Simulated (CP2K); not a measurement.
# Core excitations of formic acid at the C K edge

Formic acid (CH₂O₂) as a free molecule: its C 1s excitations, computed by linear-response time-dependent DFT in CP2K (PBE with 45 % exact exchange, aug-cc-pVTZ basis) at a relaxed geometry; the core level is corrected by the GW2X method. Each line is drawn as a Gaussian of 0.4 eV full width. The dashed line marks the ionisation threshold.

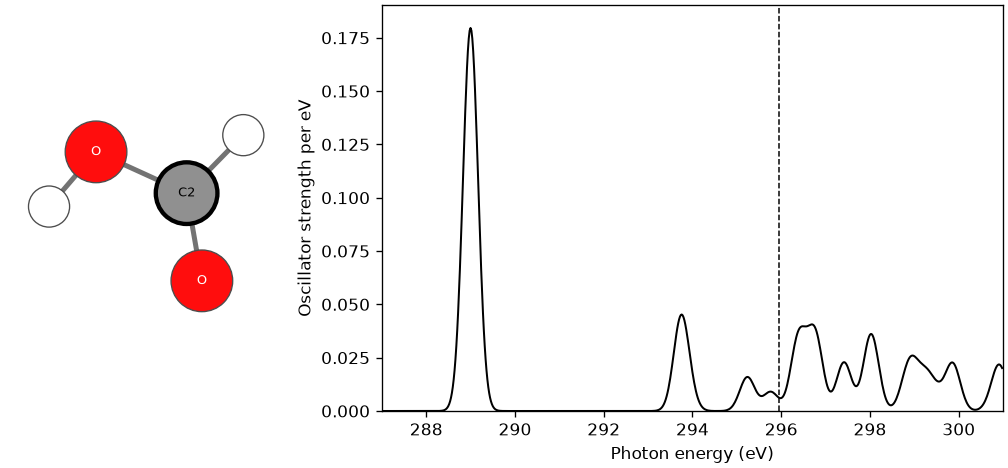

The first maximum lies at 289.0 eV, 6.9 eV below the threshold at 295.9 eV. C 1s lines computed in this way lie anywhere from about right to 2.5 eV too high, depending on the molecule; vibrations are left out. Above the threshold the continuum is cut into single lines by the finite basis, so their positions mean little.

Cost of the run (CP2K, core-level spectrum, PBEh(45%), all-electron, CH2O2, 5 atoms, basis aug-cc-pVTZ): 18 s of wall time on 2 threads of Arm Neoverse V2, shared host.
